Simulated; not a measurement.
# Wannier-function calculation, with input and output: SiC

The run: Wannier-function calculation of SiC (R-3m, 4 atoms in the cell). Method and program: maximally localised Wannier functions of r2SCAN bands, plane waves, PAW, no spin polarisation.

The structure was built on a prototype by a generator. The geometry comes from this level: r2SCAN. It belongs to a series of runs on one base structure; here: all s p, disentangled.

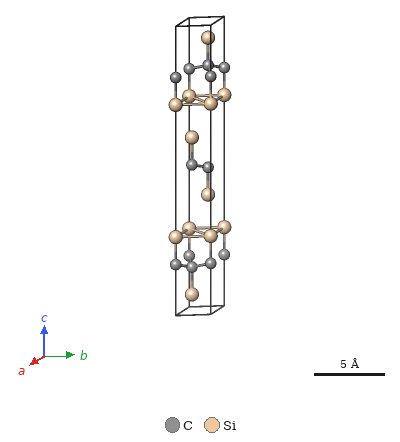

*The input geometry (ball-and-stick view of the cell 3 times as large as that of the calculation, set on its symmetry axes, seen slightly off an axis).*

Input
```yaml
crystal:
  lattice:
    - [1.2669330198, 0.73146412, 7.1782541025]
    - [-1.2669330198, 0.73146412, 7.1782541025]
    - [0.0, -1.46292824, 7.1782541025]
  atoms:
    - { symbol: C, position: [0.1767202042, 0.1767202042, 0.1767202042] }
    - { symbol: Si, position: [0.7286037302, 0.7286037302, 0.7286037302] }
    - { symbol: C, position: [0.8232797958, 0.8232797958, 0.8232797958] }
    - { symbol: Si, position: [0.2713962698, 0.2713962698, 0.2713962698] }
kpoints:
  mp_grid: { grid: [10, 10, 10] }
  band_path:
    path:
      - [[0.0, 0.0, 0.0], [0.5, 0.5, 0.5], [0.8264109261563, 0.1735890738437, 0.5]]
      - [[0.5, -0.1735890738437, 0.1735890738437], [0.5, -7.288521832171e-17, -7.288521832171e-17], [0.0, 0.0, 0.0], [0.3367945369219, -0.3367945369219, -7.036809225002e-34]]
      - [[0.6632054630781, -4.412450800591e-18, 0.3367945369219], [0.5, -4.412450800591e-18, 0.5], [0.0, 0.0, 0.0]]
    npoints: 10
hamiltonian:
  xc: r2scan
scf:
  occupations: { method: fermi_dirac, width: 0.02 }
  n_extra_bands: 16
output:
  forces: false
  stress: false
  eigenvalues: true
  wannier:
    kmesh: [8, 8, 8]
    projections:
      - { species: C, l: s, shell: 2 }
      - { species: C, l: p, shell: 2 }
      - { species: Si, l: s, shell: 3 }
      - { species: Si, l: p, shell: 3 }
    minimise: true
    write_hr: true
    conv_tol: 1.0e-08
    max_iter: 3000
    disentanglement: { window: [-9.55, 32.45], frozen_window: [8.45, 17.95] }
  write_density: true
  write_potential: true
  elf: true
  volumetric_format: npy
```

File wannier.win
```
! dft wannier90 interface
! projections by site (counted from 0) and shell: 0 2S, 2 2S, 0 2P, 2 2P, 1 3S, 3 3S, 1 3P, 3 3P
! states of the run's bands (counted from 1): 1-25
num_bands = 25
num_wann  = 16
num_iter  = 2000
conv_tol = 1e-8
conv_window = 5
dis_win_min = -9.55
dis_win_max = 32.45
dis_froz_min = 8.45
dis_froz_max = 17.95
dis_num_iter = 10000
guiding_centres = true
write_hr = true

begin unit_cell_cart
Ang
        1.266933019776829       0.7314641200133778             7.1782541025
       -1.266933019776829       0.7314641200133778             7.1782541025
                      0.0      -1.4629282400267556             7.1782541025
end unit_cell_cart

begin atoms_frac
C               0.1767202042             0.1767202042             0.1767202042
Si              0.7286037302             0.7286037302             0.7286037302
C               0.8232797958             0.8232797958             0.8232797958
Si              0.2713962698             0.2713962698             0.2713962698
end atoms_frac

mp_grid = 8 8 8
```

Hardware: 4 threads of AMD EPYC (Zen 5), 16 GiB of memory available, shared host.

Launched with:
```bash
dft run input.yaml --threads 4 --pin off --max-ram 3686MiB --backend cpu --events-out ev --progress --plain --runs-dir out
```

Log
```
basis.fft_grid_basis auto: the FFT boxes are laid along the combinations [[1, -1, 0], [0, 1, 0], [0, -1, 1]] of the cell's own vectors, 2.534, 7.326 and 2.534 Å long. The dense box has 20×54×20 points. Along the cell's own vectors, as sized, it would have 54×54×54, 7.29 times as many. Of the 12 symmetry operations that the crystal satisfies within crystal.symmetry.tolerance (time reversal apart; of a slab, those that keep its plane) the dense box along the cell's own vectors carries 12, and the one as laid loses 8 of those. basis.fft_grid_basis: typed keeps the cell's own vectors: state it where this run's energies or levels are differenced outside the engine with another run's, or held beside a run that keeps those vectors. Those combinations have planes normal to reciprocal vector 3, as the cell's own vectors have. Each planar average written beside output.write_density, output.write_potential has a row for each plane of the box: 20. The volumetric files lie along those combinations, not along the cell's own vectors: a cube or XSF file states them, and fields.json those of NumPy files.
scf.n_extra_bands = 16 over 8 filled bands (N_el = 16.0): the run solves 24 bands
Engine: dft, x86_64-unknown-linux-gnu
Pseudopotentials: kind: paw
Pseudopotential: C, paw, valence charge 4, recommended cutoff 500 eV (meta_gga), C.paw
Pseudopotential: Si, paw, valence charge 4, recommended cutoff 500 eV (meta_gga), Si.paw
Functional definition: r2SCAN
  parameter k0 = 0.174
  parameter k1 = 0.065
  parameter a1 = 4.9479
  exchange = r2scan_x(k0 = k0, k1 = k1, a1 = a1)
  correlation = r2scan_c
Crystal: 4 atoms, lattice volume = 39.913 Å³
Basis set: ecut = 500 eV, 1023 PW (Γ), FFT grids on a1−a2, a2, −a2+a3, exchange–correlation on 80×216×80 points (64 copies of the dense FFT grid, shifted against one another)
Bands: 24, of which v1, the nominal top of the filled ones, is band 8 counted from 1 (7 counted from 0)
Symmetry: 12 space group operations
Space group: R-3m (ITA 166), of the structure as read, at distance tolerance 3.4e-5 Å
k-points: 116 of 1000
Non-local potential: C, projectors of the file, l = 0: 2, l = 1: 2, l = 2: 1
Non-local potential: Si, projectors of the file, l = 0: 2, l = 1: 2, l = 2: 2
PAW form: soft (Blöchl's): semilocal exchange-correlation on the pseudo side does not see the compensation charge
PAW frozen core: C, regenerated for the run's functional (the file was generated under x = pbe(κ = 0.804, μ = 0.2195149727645171), c = pbe(β = 0.06672455060314922))
PAW frozen core: Si, regenerated for the run's functional (the file was generated under x = pbe(κ = 0.804, μ = 0.2195149727645171), c = pbe(β = 0.06672455060314922))
PAW one-centre angular grid: C, 302 points (default); XC on 239 of its mesh's 2573 points in the sphere
PAW one-centre angular grid: Si, 302 points (default); XC on 160 Gauss nodes
Initial density: superposition of atomic densities (neutral atoms: chi_scale 0, normalization atom), corrected by the library's trained network
Initial wavefunctions: pseudopotential atomic-orbital guess
Functional: x = r2scan, c = r2scan; τ floored in thin density (d = 2e-4 eV/Å³)
SCF iter   1: F=—  HF=-1779.302076 eV  |F-HF|=—  |Δ(HF+E_count)|=         —  Δρ=8.87e-3  dr2=3.59e-2  dr2_τ=3.36e-1  ethr=1.77e-3  ⟨swp⟩=6.2  Hψ=15468  notcnv=0  defer=242
preconditioner: auto → none  [insulator: Δε(μ)=0.090 eV  Ē_g=19.807 eV  σ=0.020 eV  W_gap=0.80  n_scr=4 (ndim 8)  ℏωp=23.5 eV  f_vac=0.000  D(μ)=0.28/eV (n_scr^D=2)  ε∞_Penn≈2.4]
SCF iter   2: F=—  HF=-1779.394752 eV  |F-HF|=—  |Δ(HF+E_count)|=   9.27e-2  Δρ=6.07e-3  dr2=3.55e-2  dr2_τ=2.47e-4  ethr=2.24e-4  ⟨swp⟩=2.8  Hψ=5410  notcnv=0  defer=1067
SCF iter   3: F=—  HF=-1779.390891 eV  |F-HF|=—  |Δ(HF+E_count)|=   3.86e-3  Δρ=3.70e-3  dr2=9.85e-3  dr2_τ=3.13e-4  ethr=2.22e-4  ⟨swp⟩=2.8  Hψ=2730  notcnv=0  defer=1067
SCF iter   4: F=—  HF=-1779.389952 eV  |F-HF|=—  |Δ(HF+E_count)|=   9.39e-4  Δρ=1.64e-3  dr2=1.03e-3  dr2_τ=1.51e-5  ethr=6.16e-5  ⟨swp⟩=1.4  Hψ=3397  notcnv=0  defer=1061
SCF iter   5: F=—  HF=-1779.389937 eV  |F-HF|=—  |Δ(HF+E_count)|=   1.49e-5  Δρ=3.50e-4  dr2=3.89e-5  dr2_τ=5.54e-7  ethr=6.44e-6  ⟨swp⟩=1.1  Hψ=1950  notcnv=0  defer=1061
SCF iter   6: F=—  HF=-1779.389942 eV  |F-HF|=—  |Δ(HF+E_count)|=   4.88e-6  Δρ=8.39e-5  dr2=1.63e-6  dr2_τ=1.87e-8  ethr=2.43e-7  ⟨swp⟩=2.0  Hψ=2414  notcnv=0  defer=1061
SCF iter   7: F=-1779.389943 eV  HF=-1779.389943 eV  |F-HF|=2.00e-8  |Δ(HF+E_count)|=   1.06e-6  Δρ=1.03e-5  dr2=1.93e-8  dr2_τ=9.93e-10  ethr=6.25e-10  ⟨swp⟩=6.9  Hψ=14756  notcnv=0
SCF 1 converged in 7 iterations: F = -1779.389943 eV  dr2 = 1.93e-8
  greatest PAW one-centre occupation: 0.662 electrons in one spin orbital (limit 2), on the C atom at site 2 (counted from 0), in its partial waves of l = 0
```

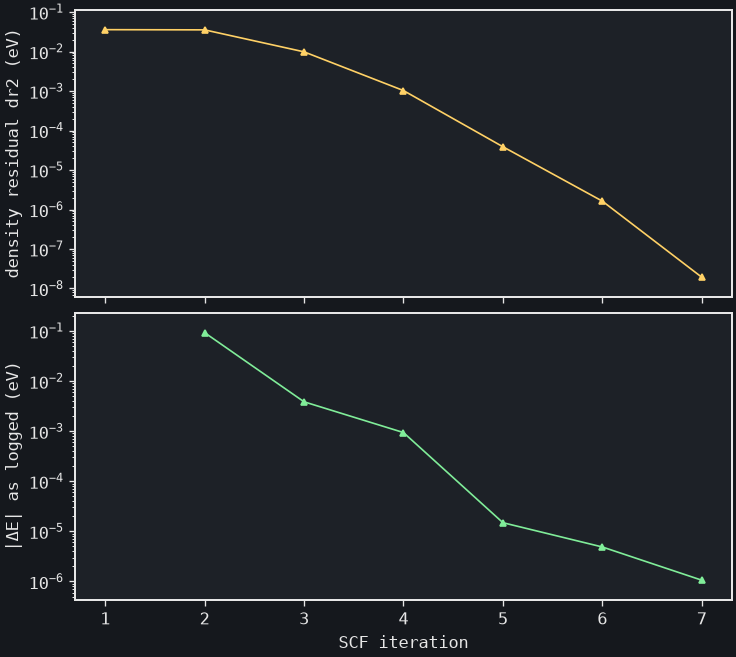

*Convergence of the self-consistent field: density residual dr2 and size of the energy change against the SCF iteration.*

The residual falls at every step.

```
NSCF: frozen V_eff on 73 k-points
NSCF: frozen V_eff on 68 k-points
WARN: eigensolver did not converge in 5 slots of this pass, the one above among them; of largest residual over every band (k=49): 1 band(s) unlocked (lowest unlocked band 23, counted from 0; max residual 2.53e-3 eV among the unlocked bands, 2.53e-3 eV over every band); of lowest unlocked band (k=23): band 23
the Wannier pass solved 68 of the 512 points of its mesh, and has the states at the others by symmetry: states obtained by the crystal's operations at points that were solved too leave a residual of 2.55e-13 eV (read by the count's bands and the next), within 8.33e-6 eV
NSCF: frozen V_eff on 68 k-points
the Wannier pass solved 68 of the 512 points of its mesh, and has the states at the others by symmetry: states obtained by the crystal's operations at points that were solved too leave a residual of 5.60e-13 eV (read by the count's bands and the next), within 8.33e-6 eV
SCF converged after 7 iterations
Free energy (F): -1779.389943 eV
Harris-Foulkes:  -1779.389943 eV  (|F-HF|=2.00e-8)
Internal energy: -1779.389380 eV  (E = F + TS)
E sigma→0 (E₀):  -1779.389662 eV
Entropy (-TS):   -0.000563 eV (-0.141 meV/atom)
Fermi energy:    11.581295 eV
--- Per-component energies (eV) ---
  E_band       = 59.339631
  E_kinetic    = 266.844718
  E_local      = -396.397410  (includes V_loc(G=0)·N_el)
  E_nonlocal   = 101.055564
  E_hartree    = 164.218939
  E_xc         = -200.324218
  E_vxc        = -234.725548  (∫ρ·V_xc dr)
  E_paw        = -1239.594708  (= ΣΔE_a)
  E_vpaw       = -17.218285  (= ΣTr[D̂ρ^β])
  E_aug_tail   = 0.000016  (compensation charges beyond the density's cutoff)
  E_vtau       = 11.341896  (kinetic-family band-sum trace: ∫τ·v_τ [+ j·A + Jᵃ·Aᵃ] dr)
  E_ewald      = -474.989868
  E_core_change = -0.202413  (= ΣΔE_core)
  E_smearing   = -0.000563  (= −TS)
  E_closure    = -0.000000  (closes the sum)
  Σ components = -1779.389943   (vs F -1779.389943, Δ=0.00e0)
--- Band table (eV; the first three rows and the last of 116) ---
  k-point 0: bands = ["-9.0614", "-2.5056", "-2.4777", "4.2852", "6.3641", "9.3179", "9.3179", "16.4455", "17.2517", "18.8112", "18.8112", "21.4068", "25.3177", "25.3177", "25.4810", "25.4810", "26.7555", "26.7555", "26.9532", "26.9532", "27.1145", "29.7930", "31.1447", "32.7085"]
  k-point 1: bands = ["-8.8090", "-2.3161", "-2.0451", "4.4975", "6.6850", "8.1820", "8.8336", "15.8916", "17.5221", "18.9927", "19.5310", "21.3703", "21.9706", "23.0549", "23.4104", "24.5971", "25.7690", "26.4508", "27.6983", "28.3343", "29.2052", "29.6181", "31.0151", "31.5074"]
  k-point 2: bands = ["-8.0567", "-1.5208", "-0.9841", "5.1114", "5.6578", "7.6077", "7.8095", "14.2850", "16.8367", "18.2570", "19.0745", "19.1888", "20.4190", "21.7984", "23.1286", "23.3151", "24.5191", "24.6134", "26.5263", "27.3436", "29.3683", "31.2470", "31.8670", "32.8712"]
  k-point 115: bands = ["-9.0484", "-3.5592", "-0.3355", "1.5537", "9.3179", "9.3179", "10.9093", "10.9942", "18.8079", "18.8079", "20.5637", "21.0373", "25.5497", "25.5497", "25.7313", "25.7313", "26.4523", "26.4523", "26.5131", "26.5131", "27.1419", "29.5465", "31.8542", "32.1211"]
Wannier search: line search 1 of at most 3000: gauge-dependent spread (as the search counts it) 16.7599080 Å², largest recent change 1.2e1 Å² and fall left 2.7e-1 Å² against conv_tol 1.0e-8 Å², 0 stops escaped
WARN: [file] by an estimate from the overlaps, the levels of the selected subspace lie 0.023 eV from the frozen bands on average, midway between mesh points. Up to 0.02 eV counts as a good interpolation. More projections, another frozen window or a finer output.wannier.kmesh can bring them closer
```

File rho_z.tsv
```
# z_ang	rho[e/angstrom^3]
# format = dft-planar-average/11
# lattice	1.266933020	0.731464120	7.178254103
# lattice	-1.266933020	0.731464120	7.178254103
# lattice	0.000000000	-1.462928240	7.178254103
# sites	4
# site	6	0.000000000	0.000000000	3.805627592
# site	14	0.000000000	0.000000000	15.690308146
# site	6	0.000000000	0.000000000	17.729134715
# site	14	0.000000000	0.000000000	5.844454161
0.000000	4.811389e-1
0.366290	4.750868e-1
0.732581	4.584161e-1
1.098871	4.353586e-1
1.465162	4.113895e-1
1.831452	3.904868e-1
2.197743	3.736709e-1
2.564033	3.602453e-1
2.930324	3.498794e-1
3.296614	3.431709e-1
3.662905	3.408463e-1
4.029195	3.431709e-1
4.395486	3.498794e-1
4.761776	3.602453e-1
5.128067	3.736709e-1
5.494357	3.904868e-1
5.860648	4.113895e-1
6.226938	4.353586e-1
6.593229	4.584161e-1
6.959519	4.750868e-1
```

File wannier.spreads.toml
```
omega_i_ang2 = 21.330903759285093
omega_d_ang2 = 0.457107864875432
omega_od_ang2 = 5.977322938068639
omega_total_ang2 = 27.765334562229164
least_projectability = 0.0007872286298175743
b_vectors_match_mmn = true
n_iter = 59
converged = true
rejected_fitted_steps = 1
dis_converged = true
dis_n_iter = 5633
dis_n_moved = 0
dis_level_miss = 0.02316414395108283

[[wannier]]
r = [0.00000008151851122625972, 0.432528820824673, 4.002476351525147]
spread = 1.018562194489224

[[wannier]]
r = [-0.3745829893739136, -0.21626607487054492, 4.002470729028019]
spread = 1.0185624010776024

[[wannier]]
r = [0.37458287263387885, -0.2162661701554444, 4.002470690850276]
spread = 1.0185627261472554

[[wannier]]
r = [0.00000008375270617037953, 0.00000011436196958041875, 18.15494476829709]
spread = 1.1718113491282907

[[wannier]]
r = [0.00000016953072438203596, 0.000003951939149728818, 3.273710185348842]
spread = 1.5602703174723125

[[wannier]]
r = [0.6408829316206097, 1.0929473955607185, 5.672228187468821]
spread = 1.6599016410269058

[[wannier]]
r = [-0.00002871743734279947, -2.1858451359658724, 5.672228033385072]
spread = 1.6599016761824572

[[wannier]]
r = [-0.6408542241479711, 1.0928977555140866, 5.672228284670471]
spread = 1.6599018668680188

[[wannier]]
r = [0.0000001598453132246377, 0.0000004477619126724958, 6.542631245487921]
spread = 1.7583613151250646

[[wannier]]
r = [-0.000000455869324875822, -2.1982837828978257, 15.60097079527134]
spread = 1.954715537514545

[[wannier]]
r = [0.6300968330165172, 1.0991422110627274, 15.600970675987984]
spread = 1.95471576343013

[[wannier]]
r = [-0.6300964521282467, 1.099141467408348, 15.600970686274149]
spread = 1.9547158423834503

[[wannier]]
r = [-0.39822954678728734, 0.2299238762945243, 17.052259117663652]
spread = 2.2096607937529598

[[wannier]]
r = [0.3982342558451646, 0.22991471257171037, 17.0522594558132]
spread = 2.2096635934304913

[[wannier]]
r = [-0.0000046637162795438386, -0.45983899332490824, 17.05225779814297]
spread = 2.209666004516862

[[wannier]]
r = [0.00000008270535186000825, 0.00000042983674669508095, 14.690547338390958]
spread = 2.7463615396735293

[[curvature_check]]
after_line_search = 59
omega_tilde_before_ang2 = 6.434430802944071
krylov_steps = 32
lowest_ritz_value_ang2 = 0.2090121737296109
residual_ang2 = 1.3401466013087463e-9
settled = true
outcome = "no-negative-curvature"
```

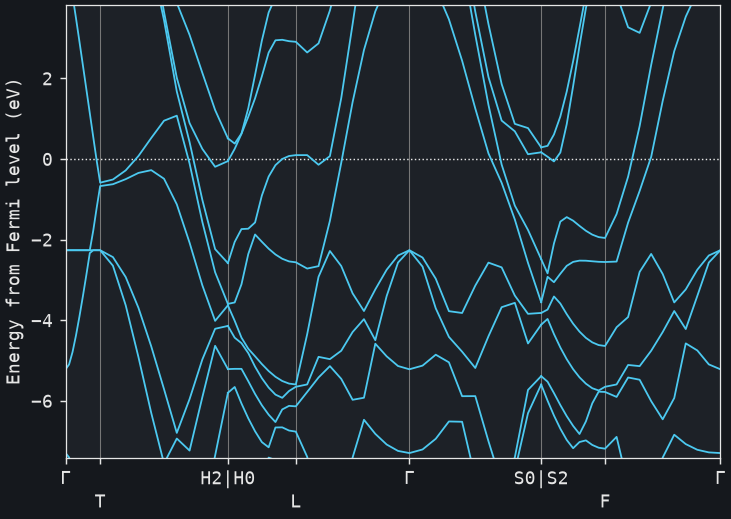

*Band structure along Γ–T–H2|H0–L–Γ–S0|S2–F–Γ, with energies from the Fermi level.*

Bands cross the Fermi level: a metal at this level of theory.

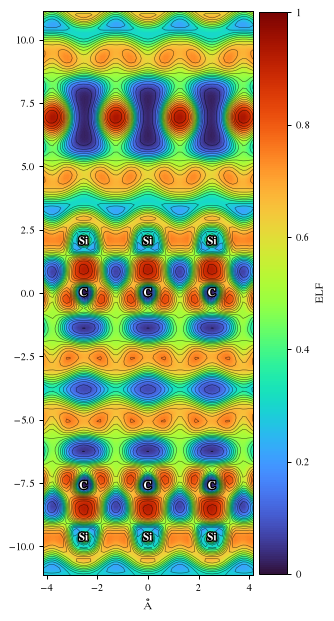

*Electron localisation function on the (100) plane of the conventional cell.*

The plane passes through C and Si nuclei. Si–C (2.04 Å): the ELF peaks at about 0.90 between the atoms, as expected for localised, shared-pair bonding. In a PAW calculation such maps are meaningful between the atoms, not at the nuclei.

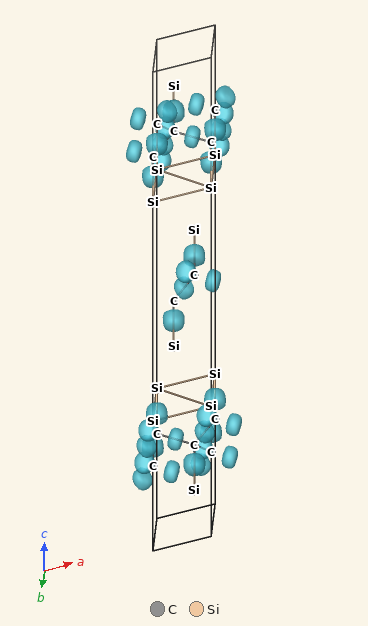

*Isosurface of the electron localisation function at 0.8 (cyan), seen at an oblique angle. Only the valence region is drawn (cores and ρ < 0.01 e/Å³ removed). Sticks mark near contacts. The outline is the cell set on symmetry axes.*

The ELF exceeds this value in nine regions between bonded C–C atoms (shared pairs) and six regions between bonded C–Si atoms (shared pairs), counted in one cell of 12 atoms. Profiles from the grid: C–C (1.53 Å): the ELF peaks at about 0.95 between the atoms (a shared electron pair).

Results in brief

```tsv
quantity	value
outcome	converged
space group (tolerance 0.01 Å)	R-3m (166)
electrons treated	16
free energy	−1779.3899 eV
total spread of the Wannier functions	27.765 Å²
Fermi energy	11.581 eV
band gap	none (metallic)
wall time	27 s (CPU time 1.7 min)
peak memory	0.85 GiB
```

Warnings of the run: the eigensolver left some states unconverged.
